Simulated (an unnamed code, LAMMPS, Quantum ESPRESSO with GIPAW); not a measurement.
# NMR parameters of a model of phosphosilicate glass, P2Si4Ca2Na4O17, part 2 of 3

LAMMPS, the unnamed code and Quantum ESPRESSO with GIPAW; PBE.

So far: Making the glass; DFT relaxation.

## (2) DFT relaxation (continued)

Level of this step: DFT, PBE, plane waves, PAW, scalar-relativistic, relaxation; PAW set soft_1 (unnamed code).

The steps of the relaxation (22 of 25):

```tsv
step	energy less that of the first step (eV)	largest force component (eV/Å)	pressure (GPa)	volume (Å³)
1	0.0000	2.5359	5.62	397.64
2	-1.0863	1.2944	3.46	395.17
3	-1.6234	0.6306	0.09	398.01
4	-1.7588	0.3508	0.00	398.06
6	-1.8023	0.6086	0.04	400.67
7	-1.8544	0.1183	-0.04	400.57
8	-1.8664	0.0856	0.02	401.27
9	-1.8751	0.1785	0.03	402.53
10	-1.8785	0.1364	-0.14	404.23
11	-1.8829	0.1067	-0.10	405.04
12	-1.8856	0.0705	-0.06	406.26
14	-1.8891	0.1009	0.08	407.00
15	-1.8906	0.0876	0.04	407.39
16	-1.8919	0.1140	-0.02	407.66
17	-1.8857	0.1713	0.07	408.08
18	-1.8948	0.0613	0.02	407.85
19	-1.8940	0.1097	-0.02	408.34
20	-1.8961	0.0429	0.01	408.24
22*	-1.9430	0.0231	0.20	408.17
23	-1.9366	0.1000	0.05	410.72
24	-1.9428	0.0369	-0.01	410.56
25*	-1.9473	0.0369	-0.01	410.56
```

Relaxation steps marked * repeat the geometry before them on a plane-wave basis chosen anew for their cell, so energy and pressure can jump there. Other such steps can lie between the rows shown. Relaxation steps 6, 17, 23 were tried and not accepted.

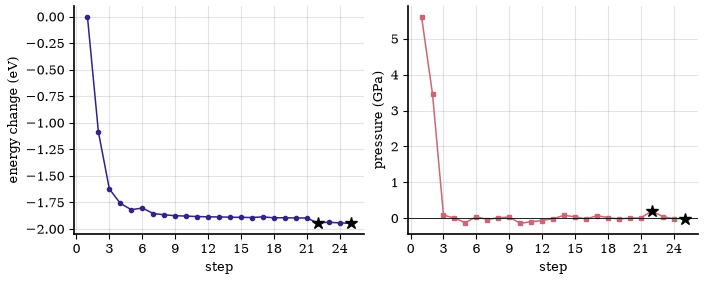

Energy and pressure along the relaxation. Stars mark steps on a basis chosen anew.

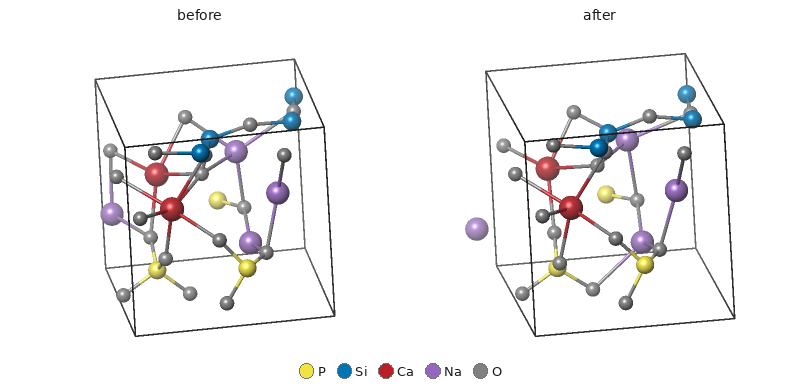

The structure before and after the relaxation, drawn at the same scale. Bonds to atoms that aren't drawn are left out.

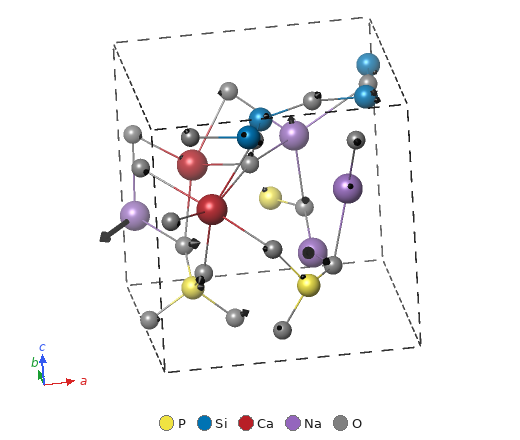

Displacements in the relaxation, scaled, measured against the changing cell; the longest in the cell stands for 1.55 Å. Some periodic images of atoms are drawn too.

```tsv
cell as run	before	after	change
a (Å)	7.354	7.312	-0.6 %
b (Å)	7.354	7.478	+1.7 %
c (Å)	7.354	7.538	+2.5 %
α (°)	90.00	88.68	-1.5 %
β (°)	90.00	89.71	-0.3 %
γ (°)	90.00	94.88	+5.4 %
volume (Å³/atom)	13.71	14.16	+3.2 %
```

The atoms that moved most (Å, as changes of fractional coordinates times the final cell):

```tsv
atom	dx	dy	dz	length
Na10	-0.885	0.852	-0.946	1.550
Na11	-0.054	0.620	-0.224	0.661
O23	0.328	-0.323	0.163	0.488
O16	-0.158	-0.322	-0.105	0.374
O22	0.272	-0.092	0.152	0.324
O15	-0.147	0.253	0.030	0.294
Na12	-0.023	0.121	0.264	0.292
O18	0.071	0.247	0.102	0.276
```

The relaxed structure:

```xyz
29
Lattice="7.3047 -0.3151 0.0208 -0.3151 7.4711 0.0871 0.0208 0.0871 7.5377" Properties=species:S:1:pos:R:3 pbc="T T T"
P     1.3927    3.4812    1.2531
P     4.1694   -0.0142    2.3401
Si    6.9435    6.8836    6.2021
Si    2.7120   -0.0120    7.0440
Si    6.6822    3.6109    6.4321
Si    3.4769    3.0577    6.4318
Ca    1.8030    1.8127    4.1544
Ca    1.5150    5.5677    4.3578
Na    5.6452    1.3330    4.5945
Na   -0.8569    8.2808    1.2878
Na    4.6431    4.0684    1.7073
Na    4.5304    5.8333    5.0563
O     3.1013    3.6718    4.9983
O     5.8478    0.0247    6.4831
O     4.9114    1.3435    2.3672
O     1.3176    2.1305    1.9396
O    -0.0007    3.1110    5.1963
O     4.8219    6.2569    2.5288
O     3.1390   -0.0708    3.4922
O     3.3667   -0.1341    0.9844
O     0.5135    0.0545    4.6049
O     2.6633    3.5379    0.2672
O     1.5093    4.6525    2.1965
O     5.0726    3.3388    6.8159
O     0.0723    3.5856    0.3647
O     6.8252    5.1961    6.0851
O     3.1320    1.4516    6.3125
O     2.6729    6.2184    6.1976
O     1.0655    0.1006    7.2815
```

## (3) Field gradients

Quadrupolar couplings follow from the ground-state density, with its shape near the nuclei restored by PAW, so they come from a single point.

This step: DFT, PBE, plane waves, PAW, scalar-relativistic, field gradients; PAW set soft_1, on the relaxed atoms.

Input file input.yaml:

```yaml
crystal:
  lattice:
    - [7.3047295, -0.31506451, 0.0208426]
    - [-0.31506451, 7.47112845, 0.08711078]
    - [0.0208426, 0.08711078, 7.53766424]
  atoms:
    - { symbol: P, position: [0.21060073, 0.47296769, 0.16019682] }
    - { symbol: P, position: [0.57070217, 0.01857271, 0.30866491] }
[... 21 atom lines left out ...]
    - { symbol: O, position: [0.71198776, 0.46646541, 0.89689135] }
    - { symbol: O, position: [0.03051364, 0.48071633, 0.04274293] }
    - { symbol: O, position: [0.96343188, 0.7268331, 0.79622462] }
    - { symbol: O, position: [0.43513149, 0.20292576, 0.83391909] }
    - { symbol: O, position: [0.39981301, 0.83972281, 0.81141267] }
    - { symbol: O, position: [0.14346762, 0.00825504, 0.96552744] }
  symmetry: { detect: false }
kpoints:
  mp_grid: { grid: [2, 2, 2] }
scf:
  occupations: { method: fixed }
hamiltonian:
  xc: pbe
  pseudopotentials: { kind: paw, frozen_core: stored, paw: { folder: soft_1 } }
output:
  forces: true
  stress: true
  efg: { quadrupole_moments_barn: { Ca: -0.0408, Na: 0.104, O: -0.02558 } }
  write_density: true
  write_potential: true
  elf: true
  volumetric_format: npy
```

Command:

```bash
> dft run input.yaml --threads 4 --pin off --max-ram 16384MiB --backend cpu --events-out ev --progress --plain --runs-dir out
```

Numbers of over 12 decimals in the logs are rounded to 6 here.

Output:

```text
[... set-up, SCF cycles and energies left out ...]
--- PAW observables at the nuclei: V_zz in 10²¹ V/m², potentials from the cell's mean, atoms counted from 1 ---
  atom   1  P  V_zz =    -5.614836   η = 0.8377   by run symmetry: not_imposed
            electrostatic potential = -1486.805220 V   contact ρ = none
  atom   2  P  V_zz =    +4.275412   η = 0.1782   by run symmetry: not_imposed
            electrostatic potential = -1487.918858 V   contact ρ = none
  atom   3  Si V_zz =    -4.700899   η = 0.8290   by run symmetry: not_imposed
            electrostatic potential = -1355.790360 V   contact ρ = none
  atom   4  Si V_zz =    -4.189317   η = 0.3749   by run symmetry: not_imposed
            electrostatic potential = -1354.824201 V   contact ρ = none
  atom   5  Si V_zz =    -3.904817   η = 0.3031   by run symmetry: not_imposed
            electrostatic potential = -1354.096469 V   contact ρ = none
  atom   6  Si V_zz =    -3.393475   η = 0.5773   by run symmetry: not_imposed
            electrostatic potential = -1353.882587 V   contact ρ = none
  atom   7  Ca V_zz =    -2.614176   η = 0.5312   by run symmetry: not_imposed   C_q = +2.5790 MHz
            electrostatic potential = -2212.284503 V   contact ρ = none
  atom   8  Ca V_zz =    -3.488787   η = 0.7914   by run symmetry: not_imposed   C_q = +3.4418 MHz
            electrostatic potential = -2212.048776 V   contact ρ = none
  atom   9  Na V_zz =    -1.909635   η = 0.9930   by run symmetry: not_imposed   C_q = -4.8022 MHz
            electrostatic potential = -977.298205 V   contact ρ = none
  atom  10  Na V_zz =    +1.599995   η = 0.9579   by run symmetry: not_imposed   C_q = +4.0235 MHz
            electrostatic potential = -977.524956 V   contact ρ = none
  atom  11  Na V_zz =    -1.546532   η = 0.2164   by run symmetry: not_imposed   C_q = -3.8891 MHz
            electrostatic potential = -976.077340 V   contact ρ = none
  atom  12  Na V_zz =    -1.190710   η = 0.9000   by run symmetry: not_imposed   C_q = -2.9943 MHz
            electrostatic potential = -977.260522 V   contact ρ = none
  atom  13  O  V_zz =    +5.514972   η = 0.2136   by run symmetry: not_imposed   C_q = -3.4111 MHz
            electrostatic potential = -619.654752 V   contact ρ = none
  atom  14  O  V_zz =    +3.421537   η = 0.4998   by run symmetry: not_imposed   C_q = -2.1163 MHz
            electrostatic potential = -620.926138 V   contact ρ = none
  atom  15  O  V_zz =    +9.138458   η = 0.0358   by run symmetry: not_imposed   C_q = -5.6523 MHz
            electrostatic potential = -619.846028 V   contact ρ = none
  atom  16  O  V_zz =    +8.798983   η = 0.1206   by run symmetry: not_imposed   C_q = -5.4424 MHz
            electrostatic potential = -619.359699 V   contact ρ = none
  atom  17  O  V_zz =    +5.484570   η = 0.2909   by run symmetry: not_imposed   C_q = -3.3923 MHz
            electrostatic potential = -619.824010 V   contact ρ = none
  atom  18  O  V_zz =    +8.917002   η = 0.0529   by run symmetry: not_imposed   C_q = -5.5154 MHz
            electrostatic potential = -619.864683 V   contact ρ = none
  atom  19  O  V_zz =    +8.312602   η = 0.1073   by run symmetry: not_imposed   C_q = -5.1415 MHz
            electrostatic potential = -619.743620 V   contact ρ = none
  atom  20  O  V_zz =   +13.891543   η = 0.0302   by run symmetry: not_imposed   C_q = -8.5922 MHz
            electrostatic potential = -618.741989 V   contact ρ = none
  atom  21  O  V_zz =    +4.263111   η = 0.2190   by run symmetry: not_imposed   C_q = -2.6368 MHz
            electrostatic potential = -620.245036 V   contact ρ = none
  atom  22  O  V_zz =   +13.362021   η = 0.2920   by run symmetry: not_imposed   C_q = -8.2647 MHz
            electrostatic potential = -617.737833 V   contact ρ = none
  atom  23  O  V_zz =    +9.014894   η = 0.2097   by run symmetry: not_imposed   C_q = -5.5759 MHz
            electrostatic potential = -619.362822 V   contact ρ = none
  atom  24  O  V_zz =   +10.448829   η = 0.2266   by run symmetry: not_imposed   C_q = -6.4628 MHz
            electrostatic potential = -618.065535 V   contact ρ = none
  atom  25  O  V_zz =   +12.889624   η = 0.2450   by run symmetry: not_imposed   C_q = -7.9725 MHz
            electrostatic potential = -617.789720 V   contact ρ = none
  atom  26  O  V_zz =    +9.110886   η = 0.0794   by run symmetry: not_imposed   C_q = -5.6353 MHz
            electrostatic potential = -618.646971 V   contact ρ = none
  atom  27  O  V_zz =    +9.575515   η = 0.2099   by run symmetry: not_imposed   C_q = -5.9227 MHz
            electrostatic potential = -618.499409 V   contact ρ = none
  atom  28  O  V_zz =    +5.413057   η = 0.2225   by run symmetry: not_imposed   C_q = -3.3481 MHz
            electrostatic potential = -620.781768 V   contact ρ = none
  atom  29  O  V_zz =    +8.006812   η = 0.4903   by run symmetry: not_imposed   C_q = -4.9524 MHz
            electrostatic potential = -619.155410 V   contact ρ = none
--- Band table (eV; the first three rows and the last of 8) ---
[...]
```

Run time: 6 s. Hardware: 4 threads of Intel Xeon 6975P-C (Granite Rapids), shared host; peak memory 1.4 GiB.

The largest coupling is 8.6 MHz, on O20 (bridging P-O-Si).

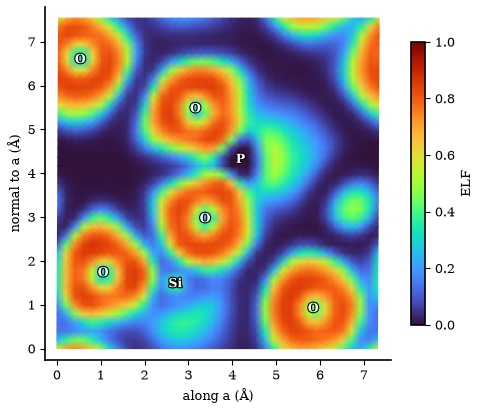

ELF in the ac plane at fractional y = 0.003, with atoms of P and Si and O within 0.2 Å of it. It is the smooth field of the valence electrons, not physical close to the nuclei. The map starts off the cell's origin, so that atoms lie inside it.

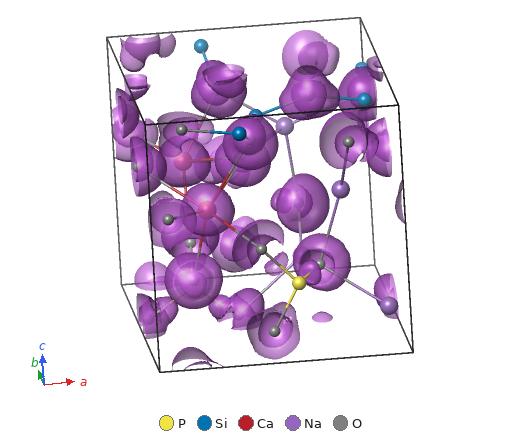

Surface of ELF = 0.79. Bonds to atoms that aren't drawn are left out.

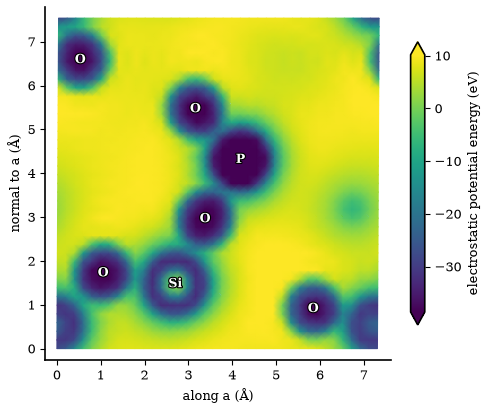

Electrostatic potential energy in the ac plane at fractional y = 0.003, with atoms of P and Si and O within 0.2 Å of it. With pseudopotentials it is smooth inside the atoms' cores, unlike the true potential. The map starts off the cell's origin, so that atoms lie inside it.

## (4) The SCF step for GIPAW

The magnetic response is built on the occupied wave functions of its own program, converged tightly since errors pass straight into the currents.

A patched development version of Quantum ESPRESSO. The PAW files were made with ld1.x from the pslibrary 1.0.0 recipes, with GIPAW reconstruction switched on.

Input file scf.in:

```
&control
  calculation = 'scf'
  prefix = 'x'
  outdir = './tmp/'
  pseudo_dir = './'
/
&system
  ibrav = 0
  nat = 29
  ntyp = 5
  ecutwfc = 70
  ecutrho = 420
  nbnd = 92
  nosym = .true.
/
&electrons
  conv_thr = 1.0d-09
  mixing_beta = 0.7
  electron_maxstep = 100
/
ATOMIC_SPECIES
  P 30.974 P.pbe-n-kjpaw_psl.1.0.0-gipaw.UPF
  Si 28.085 Si.pbe-n-kjpaw_psl.1.0.0-gipaw.UPF
  Ca 40.078 Ca.pbe-spn-kjpaw_psl.1.0.0-gipaw.UPF
  Na 22.990 Na.pbe-spn-kjpaw_psl.1.0.0-gipaw.UPF
  O 15.999 O.pbe-n-kjpaw_psl.1.0.0-gipaw.UPF
CELL_PARAMETERS angstrom
  7.30472950 -0.31506451 0.02084260
  -0.31506451 7.47112845 0.08711078
  0.02084260 0.08711078 7.53766424
ATOMIC_POSITIONS crystal
  P 0.21060073 0.47296769 0.16019682
  P 0.57070217 0.01857271 0.30866491
  Si 0.98937651 0.95365365 0.80905531
  Si 0.36874009 0.00305726 0.93345773
  Si 0.93448112 0.51287620 0.84482231
  Si 0.49168385 0.42012183 0.84707442
  Ca 0.25592252 0.24703451 0.54759607
  Ca 0.23807155 0.74863498 0.56882390
  Na 0.77989135 0.20425869 0.60502259
  Na -0.07015831 1.10356853 0.15828656
  Na 0.65958018 0.56981917 0.21809891
  Na 0.65284848 0.80062191 0.65974031
  O 0.44435843 0.50256033 0.65607700
  O 0.79927249 0.02701045 0.85757151
  O 0.68030805 0.20489617 0.30979488
  O 0.19217387 0.29031915 0.25343563
  O 0.01559874 0.40907296 0.68460542
  O 0.69641411 0.86306785 0.32358987
  O 0.42853892 0.00321324 0.46207430
  O 0.46052419 -0.00003544 0.12932499
  O 0.06868980 0.00307731 0.61069591
  O 0.38562486 0.48946989 0.02872624
  O 0.23295689 0.62925251 0.28349034
  O 0.71198776 0.46646541 0.89689135
  O 0.03051364 0.48071633 0.04274293
  O 0.96343188 0.72683310 0.79622462
  O 0.43513149 0.20292576 0.83391909
  O 0.39981301 0.83972281 0.81141267
  O 0.14346762 0.00825504 0.96552744
K_POINTS automatic
  2 2 2 1 1 1
```

Command:

```bash
> mpirun -np 4 pw.x -nk 2 -in scf.in > scf.out
```

Output:

```text
bravais-lattice index     =            0
     lattice parameter (alat)  =      13.8168  a.u.
     unit-cell volume          =    2770.5743 (a.u.)^3
     number of atoms/cell      =           29
     number of atomic types    =            5
     number of electrons       =       184.00
     number of Kohn-Sham states=           92
     kinetic-energy cutoff     =      70.0000  Ry
     charge density cutoff     =     420.0000  Ry
     scf convergence threshold =      1.0E-09
     mixing beta               =       0.7000
     number of iterations used =            8  plain     mixing
     Exchange-correlation= SLA-PW-PBX-PBC
                           (   1   4   3   4   0   0   0)
[...]
P                 5.00    30.97400     P ( 1.00)
     Si                4.00    28.08500     Si( 1.00)
     Ca               10.00    40.07800     Ca( 1.00)
     Na                9.00    22.99000     Na( 1.00)
     O                 6.00    15.99900     O ( 1.00)

     No symmetry found
[...]
number of k points=     4
[...]
Dense  grid:   402705 G-vectors     FFT dimensions: (  96,  96,  96)

     Smooth grid:   219159 G-vectors     FFT dimensions: (  75,  75,  75)

     Check: negative core charge=   -0.000001

     Initial potential from superposition of free atoms

     starting charge     183.9626, renormalised to     184.0000
     Starting wfcs are  128 randomized atomic wfcs

     Self-consistent Calculation

     iteration #  1     ecut=    70.00 Ry     beta= 0.70
     Davidson diagonalization with overlap
     ethr =  1.00E-02,  avg # of iterations =  2.0

     total energy              =   -1707.27013551 Ry
     estimated scf accuracy    <       9.22274338 Ry

     iteration #  2     ecut=    70.00 Ry     beta= 0.70
     Davidson diagonalization with overlap
     ethr =  5.01E-03,  avg # of iterations =  6.5

     total energy              =   -1711.73762081 Ry
     estimated scf accuracy    <       7.68931899 Ry

     iteration #  3     ecut=    70.00 Ry     beta= 0.70
     Davidson diagonalization with overlap
     ethr =  4.18E-03,  avg # of iterations =  2.0

     total energy              =   -1711.14217336 Ry
     estimated scf accuracy    <       2.05864825 Ry

     iteration #  4     ecut=    70.00 Ry     beta= 0.70
     Davidson diagonalization with overlap
     ethr =  1.12E-03,  avg # of iterations =  6.0

     total energy              =   -1713.45448043 Ry
     estimated scf accuracy    <       1.62860759 Ry

     iteration #  5     ecut=    70.00 Ry     beta= 0.70
     Davidson diagonalization with overlap
     ethr =  8.85E-04,  avg # of iterations =  1.0

     total energy              =   -1712.74470269 Ry
     estimated scf accuracy    <       1.21271592 Ry

     iteration #  6     ecut=    70.00 Ry     beta= 0.70
     Davidson diagonalization with overlap
     ethr =  6.59E-04,  avg # of iterations =  5.0

     total energy              =   -1713.13633520 Ry
     estimated scf accuracy    <       0.14388171 Ry

[...]
total energy              =   -1713.21375921 Ry
[...]
iteration # 29     ecut=    70.00 Ry     beta= 0.70
     Davidson diagonalization with overlap
     ethr =  1.09E-11,  avg # of iterations =  7.8

     total energy              =   -1713.21375923 Ry
     estimated scf accuracy    <       0.00000003 Ry

     iteration # 30     ecut=    70.00 Ry     beta= 0.70
     Davidson diagonalization with overlap
     ethr =  1.09E-11,  avg # of iterations =  2.0

     total energy              =   -1713.21375922 Ry
     estimated scf accuracy    <       0.00000001 Ry

     iteration # 31     ecut=    70.00 Ry     beta= 0.70
     Davidson diagonalization with overlap
     ethr =  7.48E-12,  avg # of iterations =  4.0

     End of self-consistent calculation
     [one-electron energies left out]

!    total energy              =   -1713.21375923 Ry
     total all-electron energy =    -10271.336948 Ry
     estimated scf accuracy    <          4.5E-10 Ry

     The total energy is the sum of the following terms:
     one-electron contribution =    -675.08708173 Ry
     hartree contribution      =     432.51473962 Ry
     xc contribution           =    -246.57462802 Ry
     ewald contribution        =    -654.41369181 Ry
     one-center paw contrib.   =    -569.65309728 Ry

     convergence has been achieved in  31 iterations
[...]
JOB DONE.
```

(Continued in part 3 of 3.)

[Banner, clock, file and message-heading lines were taken out of the pw.x and gipaw.x logs.]

[Logs are printed without paths, hosts, clocks, repeated set-up lines and the standing remarks that a program may print on its own settings, such as how far it seeks lower states.]

[Hosts, paths, dates, database ids (printed as entryN), source tags and the programs' standing remarks are cut or masked in the printed files.]

[Where a shifted k mesh is named, it is that of the shielding runs; field gradients and relaxations by the unnamed code can have run on the unshifted mesh.]

[This study's Quantum ESPRESSO runs used a patched development version (8.0dev).]
